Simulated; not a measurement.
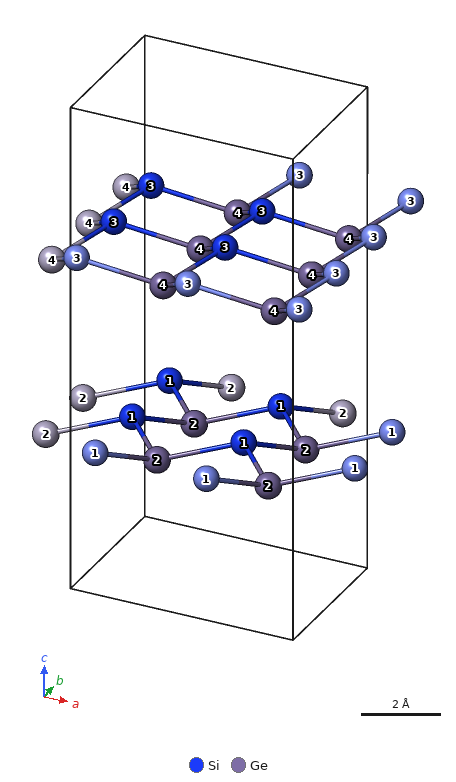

*The structure (ball-and-stick view of the 2 × 2 repeat of the cell, with the vacuum cut short, seen slightly off an axis; neighbours outside the cell are drawn fainter; atoms are numbered from 1 in the order of the input).*

Near neighbours in the crystal (not all of them lie inside the picture): Si has 3 Ge at 2.34 Å; Ge has 3 Si at 2.34 Å.

**GeSi: single-point calculation**

GeSi (slab, 4 atoms in the cell), computed with DFT PBE+D3(BJ), scalar-relativistic, plane waves, PAW, PAW set soft_1, no spin polarisation.

Figures and captions count atoms from 1; the log counts them from 0 in places.

Input file
```yaml
crystal:
  lattice:
    - [3.9206519405, 0.0, 0.0]
    - [-1.9603259702, 3.3953841799, 0.0]
    - [0.0, 0.0, 18.6760170038]
  atoms:
    - { symbol: Si, position: [0.3333333333, 0.6666666667, 0.2724354182] }
    - { symbol: Ge, position: [0.6666666667, 0.3333333333, 0.2409507337] }
    - { symbol: Si, position: [1.1666666667, 0.6666666667, 0.5395163756] }
    - { symbol: Ge, position: [0.8333333333, 1.0, 0.5080316911] }
basis:
  ecutwfc: 420
kpoints:
  mp_grid: { grid: [9, 9, 1] }
hamiltonian:
  xc: pbe
  pseudopotentials: { kind: paw, paw: { folder: soft_1 } }
  dispersion: d3bj
scf:
  occupations: { method: gaussian, width: 0.1 }
output:
  forces: true
  eigenvalues: true
  write_density: true
  write_potential: true
  elf: true
  volumetric_format: npy
efield:
  axis: 3
  dipole_correction: true
  ramp_width: 0.04
```

Hardware: 1 thread of AMD EPYC (Zen 5), 32 GiB of memory available, shared host.

Launched with:
```bash
dft run input.yaml --threads 1 --pin off --max-ram 3072MiB --backend cpu --events-out ev --progress --plain --runs-dir out
```

Log
```
Engine: dft, x86_64-unknown-linux-gnu
Pseudopotentials: kind: paw
Pseudopotential: Si, paw, valence charge 4, recommended cutoff 420 eV (normal), [file]
Pseudopotential: Ge, paw, valence charge 14, recommended cutoff 420 eV (normal), [file]
Functional definition: PBE
  parameter kappa = 0.804
  parameter beta = 0.06672455060314922
  exchange = pbe_x(kappa = kappa, mu = beta*pi^2/3)
  correlation = pbe_c(beta = beta)
Crystal: 4 atoms, lattice volume = 248.617 Å³
Basis set: ecut = 420 eV, 4935 PW (Γ), exchange–correlation on 54×54×250 points (8 copies of the dense FFT grid, shifted against one another)
Bands: 22, of which v1, the nominal top of the filled ones, is band 18 counted from 1 (17 counted from 0)
Symmetry: 1 space group operations
Space group: P1 (ITA 1), of the structure as read, at distance tolerance 6.3e-5 Å
k-points: 41 of 81 (time reversal used)
Non-local potential: Si, projectors of the file, l = 0: 2, l = 1: 2, l = 2: 1
Non-local potential: Ge, projectors of the file, l = 0: 2, l = 1: 2, l = 2: 3, l = 3: 1
PAW form: soft (Blöchl's): semilocal exchange-correlation on the pseudo side does not see the compensation charge
PAW one-centre angular grid: Si, 110 points (default); XC on 64 Gauss nodes
PAW one-centre angular grid: Ge, 590 points (default); XC on 64 Gauss nodes
Initial density: superposition of atomic densities (neutral atoms: chi_scale 0, normalization atom)
Initial wavefunctions: pseudopotential atomic-orbital guess
Functional: x = pbe(κ = 0.804, μ = 0.2195149727645171), c = pbe(β = 0.06672455060314922)
SCF iter   1: F=—  HF=-9860.474711 eV  |F-HF|=—  |Δ(HF+E_count)|=         —  Δρ=2.26e-2  dr2=1.38e0  ethr=3.10e-3  p=0.000 e·Å  D=1.04e-6 V/Å  ΔV_dip=-0.00 eV  dr2_dipole=9.95e-4  V_vac-E_F(+/−)=5.69/5.69 eV  ⟨swp⟩=7.6  Hψ=4969  notcnv=0
efield: sawtooth ramp at fractional position 0.8702 (placed from the atoms, in the widest stretch of the axis that holds none; the zero of the levels goes with the place), width 0.0400; the density the first Hamiltonian is built on has a dipole p = 0.000 e·Å; the dipole correction subtracts the counter field D = 1.04e-6 V/Å, which shifts the + side's vacuum level by -0.00 eV against the − side's; the planar-averaged density in the ramp window peaks in size at 1.2e-6 e/Å³
preconditioner: auto → LDOS  [insulator: Δε(μ)=0.109 eV  Ē_g=7.306 eV  σ=0.100 eV  W_gap=0.56  n_scr=40 (ndim 8)  ℏωp=9.4 eV  f_vac=0.479  D(μ)=0.44/eV (n_scr^D=2)  ε∞_Penn≈2.7  β→1.0]
SCF iter   2: F=—  HF=-9860.167566 eV  |F-HF|=—  |Δ(HF+E_count)|=   3.07e-1  Δρ=6.17e-3  dr2=1.90e-1  ethr=3.10e-3  p=-0.004 e·Å  D=-3.24e-3 V/Å  ΔV_dip=0.06 eV  dr2_dipole=1.28e-3  V_vac-E_F(+/−)=4.25/4.19 eV  ⟨swp⟩=3.0  Hψ=1884  notcnv=0
SCF iter   3: F=—  HF=-9860.102799 eV  |F-HF|=—  |Δ(HF+E_count)|=   6.48e-2  Δρ=1.73e-3  dr2=2.25e-2  ethr=5.27e-4  p=-0.003 e·Å  D=-2.44e-3 V/Å  ΔV_dip=0.05 eV  dr2_dipole=1.34e-3  V_vac-E_F(+/−)=4.65/4.60 eV  ⟨swp⟩=3.1  Hψ=1664  notcnv=0
SCF iter   4: F=—  HF=-9860.098752 eV  |F-HF|=—  |Δ(HF+E_count)|=   4.05e-3  Δρ=6.37e-4  dr2=4.93e-3  ethr=6.24e-5  p=-0.010 e·Å  D=-7.07e-3 V/Å  ΔV_dip=0.13 eV  dr2_dipole=3.67e-4  V_vac-E_F(+/−)=4.60/4.47 eV  ⟨swp⟩=2.0  Hψ=1368  notcnv=0
SCF iter   5: F=—  HF=-9860.097873 eV  |F-HF|=—  |Δ(HF+E_count)|=   8.79e-4  Δρ=1.46e-4  dr2=1.16e-4  ethr=1.37e-5  p=-0.007 e·Å  D=-5.41e-3 V/Å  ΔV_dip=0.10 eV  dr2_dipole=1.58e-5  V_vac-E_F(+/−)=4.60/4.50 eV  ⟨swp⟩=2.0  Hψ=1068  notcnv=0
SCF iter   6: F=—  HF=-9860.097859 eV  |F-HF|=—  |Δ(HF+E_count)|=   1.38e-5  Δρ=5.22e-5  dr2=2.92e-5  ethr=3.22e-7  p=-0.007 e·Å  D=-4.84e-3 V/Å  ΔV_dip=0.09 eV  dr2_dipole=5.18e-6  V_vac-E_F(+/−)=4.59/4.50 eV  ⟨swp⟩=2.4  Hψ=1471  notcnv=0
SCF iter   7: F=—  HF=-9860.097834 eV  |F-HF|=—  |Δ(HF+E_count)|=   2.52e-5  Δρ=1.63e-5  dr2=6.20e-7  ethr=8.10e-8  p=-0.007 e·Å  D=-5.10e-3 V/Å  ΔV_dip=0.10 eV  dr2_dipole=2.07e-8  V_vac-E_F(+/−)=4.59/4.49 eV  ⟨swp⟩=2.0  Hψ=1072  notcnv=0
SCF iter   8: F=-9860.097835 eV  HF=-9860.097835 eV  |F-HF|=3.50e-8  |Δ(HF+E_count)|=   8.41e-7  Δρ=4.92e-6  dr2=7.54e-8  ethr=2.78e-10  p=-0.007 e·Å  D=-5.09e-3 V/Å  ΔV_dip=0.10 eV  dr2_dipole=1.60e-8  V_vac-E_F(+/−)=4.59/4.49 eV  ⟨swp⟩=12.9  Hψ=7429  notcnv=0
SCF 1 converged in 8 iterations: F = -9860.097835 eV  dr2 = 7.54e-8
  greatest PAW one-centre occupation: 0.998 electrons in one spin orbital (limit 2), on the Ge atom at site 3 (counted from 0), in its partial waves of l = 2
```

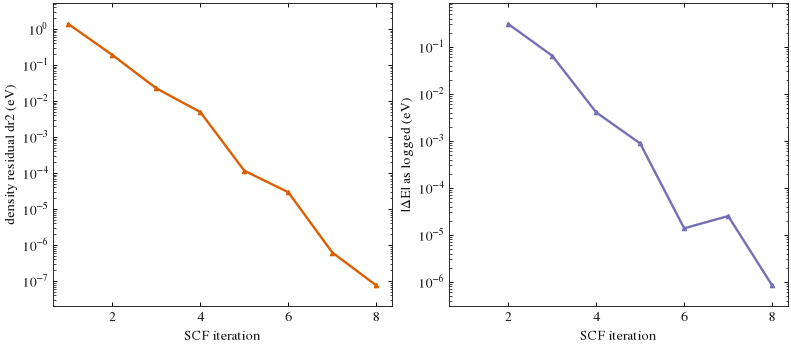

*Convergence of the self-consistent field: density residual dr2 and size of the energy change against the SCF iteration.*

The residual falls at every step.

```
WARN: The output density's exchange-correlation potential varies sharply where the density is thin. Do not read a vacuum level from v_tot or v_xc, or from such a field of the output density. On a cell that repeats whose density bears no net charge and no dipole along the vacuum's axis use v_es (v_loc + v_h of the components); under efield.dipole_correction with no amplitude use v_es + v_field, which holds any external_charges[].barrier, or the levels of the report's work_function block, which leave it out; under a non-zero efield.amplitude the vacuum is tilted and has no level; on a cell that repeats and bears such a dipole with no correction it is tilted too, and efield.dipole_correction with no amplitude gives each side of its ramp a level where efield: is served; in a cell that repeats whose density bears a net charge (total_charge, or a fill off its count) it is curved and has none; of a slab under crystal.periodic whose density bears no net charge use v_es, which has a level on each side, short of where the two are joined; of another it falls or rises all the way out and has none; of a slab beside external_charges read slab_vacuum_level instead, which it has where they leave it neutral. The grid or the basis barely resolves most such structure, and the values can differ between equally converged runs; as a rule a tighter scf.convergence.dr2_threshold does not remove it. Where the density itself ripples (under the LDA too) a higher basis.ecutwfc lessens it. The files hold the spikes' plane waves up to the density's cutoff. Files: v_tot_of_output_density and the like, and their columns of v_z.tsv (output.write_potential); v_xc_of_output_density and the like, and their columns of v_comp_z.tsv (output.write_potential_components). Measured: with its Gaussian average of σ = 0.25 Å subtracted twice, the exchange-correlation potential is over 0.1 eV at 33 of the grid points where the equally averaged density (valence and model cores) is under 1e-3 e/Å³, and 0.165 eV at the most among them, at an averaged density of 4.9e-8 e/Å³. The input density's (outcome.potential() and, of a run that writes arrays, v_tot and v_xc) is over 0.1 eV, so measured, at 29 points of its own thin density, 0.132 eV at the most. See output.write_potential in the manual, Limitations
SCF converged after 8 iterations
Free energy (F): -9860.097835 eV
Harris-Foulkes:  -9860.097835 eV  (|F-HF|=3.50e-8)
Internal energy: -9860.095813 eV  (E = F + TS)
E sigma→0 (E₀):  -9860.096824 eV
Entropy (-TS):   -0.002022 eV (-0.506 meV/atom)
Fermi energy:    -0.448239 eV
Dipole field:    D = -0.005241 V/Å  (p = -0.007201 e·Å, saw-weighted, corrected)
Work function:   Φ+ = 4.5900 eV   Φ− = 4.4922 eV
Levels:          The Fermi level and band energies are counted from a zero that moves with the ramp; work functions are not
--- Per-component energies (eV) ---
  E_band       = -581.907061
  E_kinetic    = 261.421983
  E_local      = -13415.552239  (includes V_loc(G=0)·N_el)
  E_nonlocal   = 479.374859
  E_hartree    = 6447.845705
  E_xc         = -253.024298
  E_vxc        = -221.053536  (∫ρ·V_xc dr)
  E_paw        = -5047.013148  (= ΣΔE_a)
  E_vpaw       = -581.747850  (= ΣTr[D̂ρ^β])
  E_aug_tail   = 0.000115  (compensation charges beyond the density's cutoff)
  E_efield     = 0.000019  (sawtooth field / dipole correction)
  E_vefield    = -0.030781  (∫n·V_field dr)
  E_ewald      = 1667.679127
  E_disp       = -0.827935  (pairwise vdW)
  E_smearing   = -0.002022  (= −TS)
  E_closure    = 0.000000  (closes the sum)
  Σ components = -9860.097835   (vs F -9860.097835, Δ=0.00e0)
--- Forces (eV/Å), atoms counted from 1 ---
  atom   1  Si     0.00265737     0.00112602     0.10770175
  atom   2  Ge    -0.00107777     0.00010459     0.03029734
  atom   3  Si     0.00058905    -0.00002633    -0.04099654
  atom   4  Ge    -0.00217018    -0.00120536    -0.09686716
  max |Σ_I F_I| component: 1.35e-4 eV/Å
--- Band table (eV; the first three rows and the last of 41) ---
  k-point 0: bands = ["-24.8400", "-24.8326", "-24.8097", "-24.8096", "-24.8029", "-24.8028", "-24.7685", "-24.7683", "-24.7627", "-24.7626", "-11.7576", "-11.7214", "-3.9566", "-3.4996", "-1.2444", "-1.2385", "-1.2351", "-1.2293", "0.8190", "0.8327", "1.6551", "2.7400"]
  k-point 1: bands = ["-24.8392", "-24.8318", "-24.8102", "-24.8096", "-24.8033", "-24.8028", "-24.7685", "-24.7673", "-24.7628", "-24.7616", "-11.6169", "-11.5809", "-3.9172", "-3.5351", "-2.3764", "-2.3011", "-1.5066", "-1.4987", "1.5800", "1.6980", "1.8323", "2.7345"]
  k-point 2: bands = ["-24.8373", "-24.8300", "-24.8113", "-24.8096", "-24.8045", "-24.8028", "-24.7688", "-24.7646", "-24.7631", "-24.7589", "-11.2010", "-11.1661", "-4.6510", "-4.6118", "-3.0548", "-2.6434", "-2.0290", "-2.0183", "1.5138", "1.5271", "1.8591", "2.5326"]
  k-point 40: bands = ["-24.8341", "-24.8268", "-24.8131", "-24.8100", "-24.8063", "-24.8031", "-24.7688", "-24.7630", "-24.7605", "-24.7549", "-10.0564", "-10.0279", "-6.9473", "-6.9241", "-3.2527", "-3.2291", "-2.0185", "-1.6558", "0.7077", "0.8754", "2.0309", "2.0535"]
```

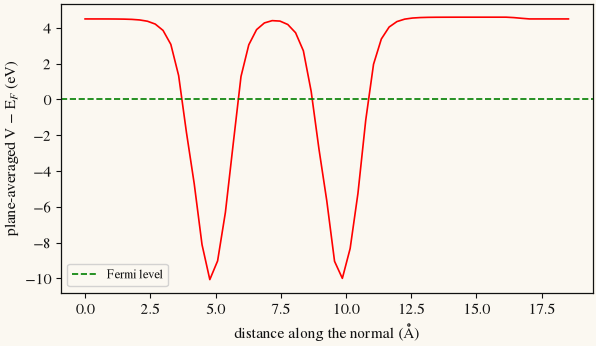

*Plane average of the electrostatic potential energy of an electron across the cell, from the Fermi level.*

The vacuum level lies 4.59 eV above the Fermi level on the upper side and 4.49 eV on the lower.

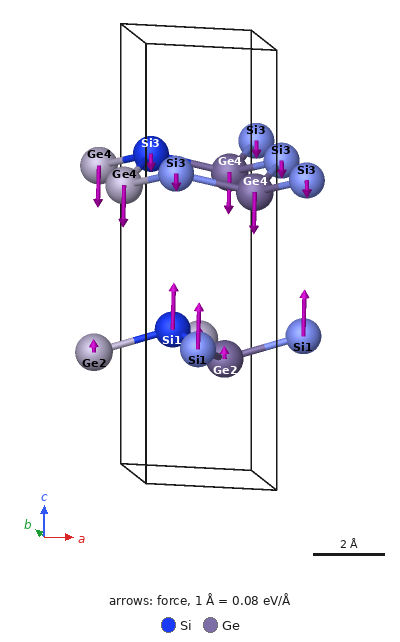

*Forces on the atoms as pink arrows (ball-and-stick view of the cell of the calculation, with the vacuum cut short, seen slightly off an axis; neighbours outside the cell are drawn fainter; atoms are numbered from 1 in the order of the input).*

The largest act on Si1 (0.11 eV/Å); Ge4 (0.10 eV/Å); Si3 (0.04 eV/Å). The geometry is not a stationary point of this energy.

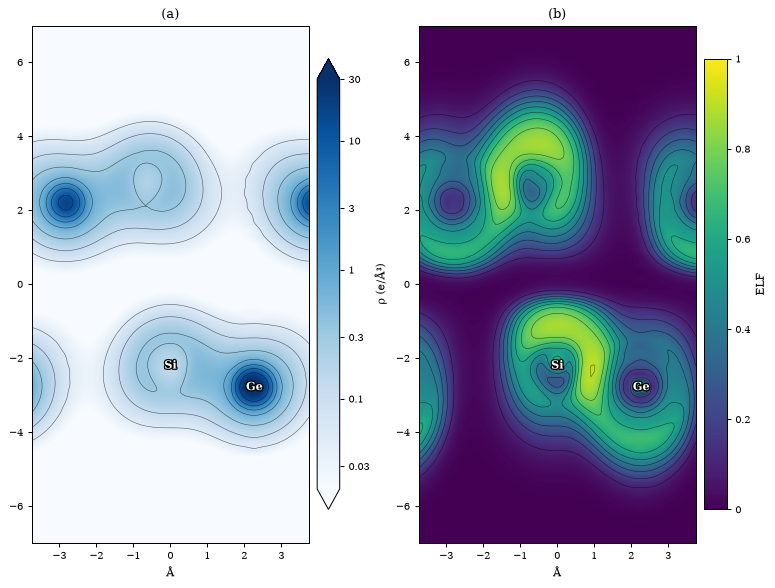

*(a) valence charge density (pseudo); (b) ELF on the (110) plane of the calculation cell, a cut from vacuum to vacuum.*

The section cuts through Si and Ge sites. Si–Ge (2.34 Å): ρ is about 0.58 e/Å³ halfway; the ELF peaks at about 0.90 between the atoms, which marks a shared electron pair. The density dies away to nearly zero in the vacuum. The strong features right at Ge lie inside the PAW spheres (semicore, d or f shells) and say nothing about bonding. Core electrons are frozen (PAW), so the fields are smoothed inside the atomic spheres.

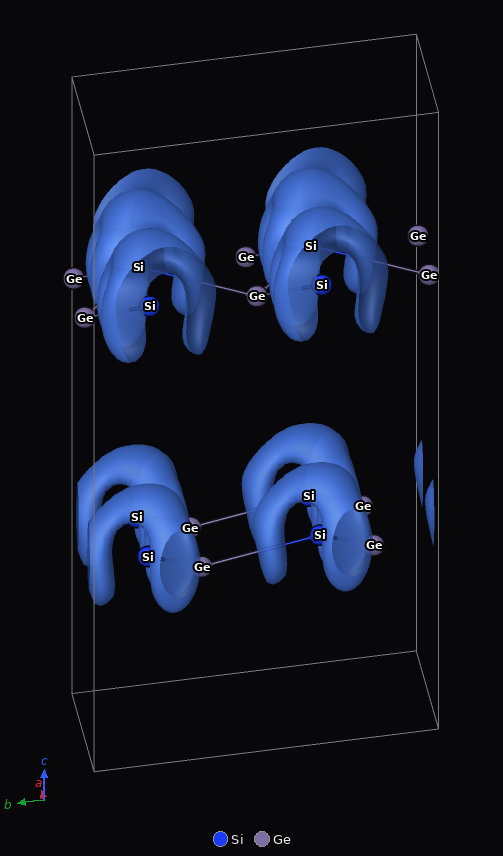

*Isosurface of the electron localisation function at 0.8 (blue), seen at an oblique angle. Only the valence region is drawn (cores and ρ < 0.01 e/Å³ removed). Sticks mark near contacts.*

Counts are for one cell; the picture repeats the cell along the surface. Along the contacts the grid gives the following. Si–Ge (2.34 Å): the ELF peaks at about 0.90 between the atoms, as expected for localised, shared-pair bonding.

Key numbers

| quantity | value |
| --- | --- |
| outcome | converged |
| electrons treated | 36 |
| free energy | −9860.0978 eV |
| work function, top face | 4.59 eV |
| work function, bottom face | 4.49 eV |
| Fermi energy | −0.448 eV |
| gap on the k-point mesh | 0.12 eV |
| work function (upper face) | 4.59 eV |
| largest force (length of the vector) | 0.108 eV/Å |
| wall time | 8.4 s |
| peak memory | 0.53 GiB |

Remarks

Warnings of the run: the exchange-correlation potential is rough where the density is thin.
